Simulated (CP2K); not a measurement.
# C4H4F2 (SMILES FC1C=CC1F) at PM3

What is the vertical singlet–triplet gap of C4H4F2 at PM3? 

Program for the calculation: CP2K 2026.2.

2 further runs of the same task are left out: 1 that didn't finish, 1 set aside as unsound or not needed.

## (1) Starting point

The species is C4H4F2 (10 atoms), meant as a singlet with charge 0. SMILES: `FC1C=CC1F`. Geometry: relaxed at GFN2-xTB.

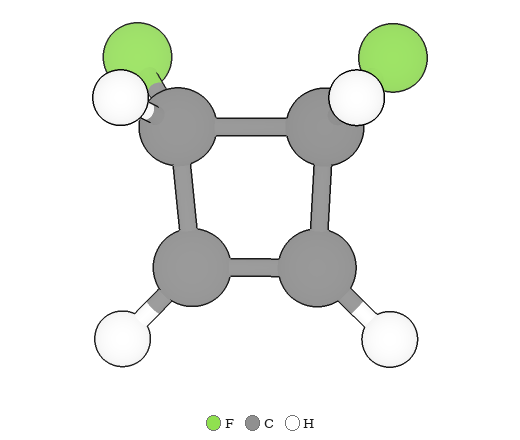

The structure, seen from a chosen angle (fluorine green, carbon grey, hydrogen white).

## (2) Energy and gradient at PM3

molecule.xyz reads:

```xyz
10

F     -0.878650    -0.342680    -1.815520
C      0.120250    -0.341550    -0.886490
C     -0.175600    -1.079460     0.395620
C     -0.120080     0.010020     1.156780
C      0.188050     0.938780     0.008740
F     -0.756610     1.884270    -0.262870
H      1.045560    -0.603710    -1.410720
H     -0.348680    -2.122520     0.578730
H     -0.230660     0.206350     2.205830
H      1.156410     1.450500     0.029900
```

calc.inp reads:

```
&GLOBAL
   PROJECT_NAME calc
   RUN_TYPE ENERGY_FORCE
   PRINT_LEVEL MEDIUM
&END

&FORCE_EVAL
   METHOD QS
   &DFT
      # Quickstep
      &QS
         METHOD PM3
         EPS_DEFAULT 1.0E-10
         &SE
            &COULOMB
               CUTOFF [angstrom] 50
               RC_RANGE [angstrom] 0
            &END
            &EXCHANGE
               CUTOFF [angstrom] 50
               RC_RANGE [angstrom] 0
            &END
         &END
      &END
      # no periodic images
      &POISSON
         PERIODIC NONE
         POISSON_SOLVER ANALYTIC
      &END
      # self-consistent field
      &SCF
         SCF_GUESS ATOMIC
         EPS_SCF 1.0E-06
         MAX_SCF 100
         ADDED_MOS 8
         &DIAGONALIZATION
            ALGORITHM STANDARD
         &END
         &MIXING
            METHOD DIRECT_P_MIXING
            ALPHA 0.4
         &END
      &END
      &PRINT
         &MOMENTS
            PERIODIC F
            REFERENCE COM
            MAX_MOMENT 1
         &END
         &MO ON
            ENERGIES T
            OCCUPATION_NUMBERS T
            NDIGITS 6
            &EACH
               QS_SCF 0
            &END
            ADD_LAST NUMERIC
         &END
         &HIRSHFELD OFF
         &END
      &END
   &END
   &SUBSYS
      # vacuum box
      &CELL
         ABC 14 16 16
         PERIODIC NONE
      &END
      &TOPOLOGY
         COORD_FILE_NAME molecule.xyz
         COORD_FILE_FORMAT XYZ
         &CENTER_COORDINATES
         &END
      &END
   &END
   &PRINT
      &FORCES ON
      &END
   &END
&END
```

The run is started by

```console
OMP_NUM_THREADS=1 cp2k.psmp calc.inp > calc.out
```

Output:

```text
CP2K| version string:                                       CP2K version 2026.2
[...]
 GLOBAL| Method name                                                        CP2K
[...]
 GLOBAL| Run type                                                   ENERGY_FORCE
[...]
                             - Atoms:                                         10
[...]
                             - Spherical basis functions:                     28
[...]
 Number of electrons:                                                         34
[...]
     1 P_Mix/Diag. 0.40E+00    0.0     0.91226970       -44.5385971021 -4.45E+01
[...]
    15 DIIS/Diag.  0.19E-06    0.0     0.00000048       -51.9855376920 -5.89E-11
  *** SCF run converged in    15 steps ***
  Core-core repulsion energy [eV]:                           2870.83065570528879
  Core Hamiltonian energy [eV]:                             -2341.02246313636897
  Two-electron integral energy [eV]:                        -3888.81322738851622
  Electronic energy [eV]:                                   -4285.42907683062731
  Total energy [eV]:                                        -1414.59842112533852
  Atomic reference energy [eV]:                              1412.56497599400473
  Heat of formation [kcal/mol]:                               -46.89236242993884
[...]
 SE_DIPOLE| Moment [Debye]         -2.13355880       1.12475414      -1.44552184
 SE_DIPOLE| Derivative [a.u.]       0.00000000       0.00000000       0.00000000
 ENERGY| Total FORCE_EVAL ( QS ) energy [hartree]            -51.985537691959379
 FORCES| Atomic forces [hartree/bohr]
 FORCES|   Atom     x               y               z               |f|
 FORCES|      1  8.54120358E-03 -2.76288530E-04  7.41314672E-03   1.13129677E-02
 FORCES|      2 -1.08429091E-02 -5.76139812E-03 -3.42033347E-02   3.63404800E-02
 FORCES|      3 -3.79235238E-03 -2.54143388E-02  1.79078879E-03   2.57580566E-02
 FORCES|      4 -2.12719695E-03  7.20947841E-03  2.45360815E-02   2.56616609E-02
 FORCES|      5 -8.18836422E-03  3.48294877E-02 -5.88882933E-03   3.62604583E-02
 FORCES|      6  7.90237644E-03 -7.50588988E-03  2.43692767E-03   1.11680147E-02
 FORCES|      7  4.88660885E-03 -2.58653279E-03 -3.32433168E-03   6.45137808E-03
 FORCES|      8 -1.03891323E-03 -7.00237512E-03 -3.43677076E-04   7.08736284E-03
 FORCES|      9 -5.29979185E-04  2.82157239E-03  6.55192635E-03   7.15331305E-03
 FORCES|     10  5.18952615E-03  3.68628476E-03  1.03130177E-03   6.44852389E-03
 FORCES| Sum     4.71844785E-16  8.91647867E-16 -4.31599201E-15
 FORCES| Total atomic force                                       4.43231998E-15
[...]
```

It took 0.26 s on 1 thread of Arm Neoverse V1, shared host.

## (3) The triplet at the same level

molecule.xyz is that of step 2.

qs.inp reads:

```
&GLOBAL
 PROJECT qs
 RUN_TYPE ENERGY_FORCE
 PRINT_LEVEL MEDIUM
&END GLOBAL

&FORCE_EVAL
 METHOD QUICKSTEP
 &DFT
  MULTIPLICITY 3
  UKS T
  &QS
   METHOD PM3
   EPS_DEFAULT 1.0E-10
   &SE
    &COULOMB
     CUTOFF [angstrom] 50
     RC_RANGE [angstrom] 0
    &END COULOMB
    &EXCHANGE
     CUTOFF [angstrom] 50
     RC_RANGE [angstrom] 0
    &END EXCHANGE
   &END SE
  &END QS
  &POISSON
   PERIODIC NONE
   POISSON_SOLVER ANALYTIC
  &END POISSON
  &SCF
   SCF_GUESS ATOMIC
   EPS_SCF 1.0E-06
   MAX_SCF 50
   &OT
    MINIMIZER DIIS
    PRECONDITIONER FULL_ALL
   &END OT
   &OUTER_SCF
    EPS_SCF 1.0E-06
    MAX_SCF 5
   &END OUTER_SCF
  &END SCF
  &PRINT
   &MOMENTS
    PERIODIC F
    REFERENCE COM
    MAX_MOMENT 1
   &END MOMENTS
   &MO_CUBES
    NLUMO 1
    NHOMO -1
    WRITE_CUBE F
   &END MO_CUBES
   &HIRSHFELD OFF
   &END HIRSHFELD
  &END PRINT
 &END DFT
 &SUBSYS
  &CELL
   ABC 14 16 16
   PERIODIC NONE
  &END CELL
  &TOPOLOGY
   COORD_FILE_NAME molecule.xyz
   COORD_FILE_FORMAT XYZ
   &CENTER_COORDINATES
   &END CENTER_COORDINATES
  &END TOPOLOGY
 &END SUBSYS
 &PRINT
  &FORCES ON
  &END FORCES
 &END PRINT
&END FORCE_EVAL
```

The run is started by

```console
OMP_NUM_THREADS=1 cp2k.psmp -i qs.inp > qs.out 2>&1
```

Output:

```text
CP2K| version string:                                       CP2K version 2026.2
[...]
 GLOBAL| Method name                                                        CP2K
[...]
 GLOBAL| Run type                                                   ENERGY_FORCE
[...]
                             - Atoms:                                         10
[...]
                             - Spherical basis functions:                     28
[...]
 Number of electrons:                                                         18
[...]
     1 OT DIIS     0.15E+00    0.0     0.20307523       -45.0889653572 -4.51E+01
[...]
     7 OT DIIS     0.15E+00    0.0     0.00000072       -51.8944404838 -2.08E-09
  *** SCF run converged in     7 steps ***
  Core-core repulsion energy [eV]:                           2870.83065570528879
  Core Hamiltonian energy [eV]:                             -2337.14770431635316
  Two-electron integral energy [eV]:                        -3891.60498283077277
  Electronic energy [eV]:                                   -4282.95019573173977
  Total energy [eV]:                                        -1412.11954002645075
  Atomic reference energy [eV]:                              1412.56497599400473
  Heat of formation [kcal/mol]:                                10.27199824967385
[...]
 SE_DIPOLE| Moment [Debye]         -2.14194823       0.99930346      -1.26438077
 SE_DIPOLE| Derivative [a.u.]       0.00000000       0.00000000       0.00000000
 *** WARNING in qs_scf_post_se.F:140 :: Printing of MO cube files not ***
 *** implemented for Semi-Empirical method.                           ***
 ENERGY| Total FORCE_EVAL ( QS ) energy [hartree]            -51.894440484454009
 FORCES| Atomic forces [hartree/bohr]
 FORCES|   Atom     x               y               z               |f|
 FORCES|      1  8.89514464E-03 -1.42751692E-03  6.62595081E-03   1.11832297E-02
 FORCES|      2 -1.51704240E-02 -5.53750726E-03 -2.87045744E-02   3.29356698E-02
 FORCES|      3 -5.64730394E-03 -1.77758900E-01 -1.11823092E-01   2.10082180E-01
 FORCES|      4  1.18712043E-02  1.65908413E-01  1.28190824E-01   2.09998605E-01
 FORCES|      5 -1.26990239E-02  2.98641812E-02 -3.94807606E-03   3.26913113E-02
 FORCES|      6  8.38258883E-03 -6.41751818E-03  3.23234616E-03   1.10408513E-02
 FORCES|      7  5.39146179E-03 -2.95185379E-03 -2.08764309E-03   6.49149864E-03
 FORCES|      8 -3.56354417E-03 -6.96140940E-03 -3.22130314E-06   7.82049092E-03
 FORCES|      9 -3.12116729E-03  2.67015708E-03  6.74042795E-03   7.89333852E-03
 FORCES|     10  5.66106374E-03  2.61195450E-03  1.77705769E-03   6.48289156E-03
 FORCES| Sum     3.26128013E-16  2.04697370E-16 -1.80411242E-15
 FORCES| Total atomic force                                       1.84474445E-15
[...]
```

Wall time 2 s (1 thread of Arm Neoverse V1, shared host).

## (4) Summary of results

At PM3:

| quantity | value |
| --- | --- |
| singlet: total energy | -51.98554 Eh |
| singlet: dipole moment | 2.81 D |
| singlet: HOMO energy | -10.99 eV |
| singlet: LUMO energy | 0.20 eV |
| singlet: HOMO–LUMO gap | 11.20 eV |
| singlet: heat of formation at this unrelaxed shape | -46.9 kcal/mol |
| singlet: largest force on an atom | 1.869 eV/Å |
| triplet: total energy | -51.89444 Eh |
| triplet: dipole moment | 2.68 D |
| triplet: heat of formation at this unrelaxed shape | 10.3 kcal/mol |
| triplet: largest force on an atom | 10.803 eV/Å |
| vertical energy of the triplet above the singlet | 2.479 eV |

At this shape the triplet lies 2.48 eV (57 kcal/mol) above the singlet. The largest force (singlet) is 1.87 eV/Å: the shape isn't a stationary point for this species at this level.
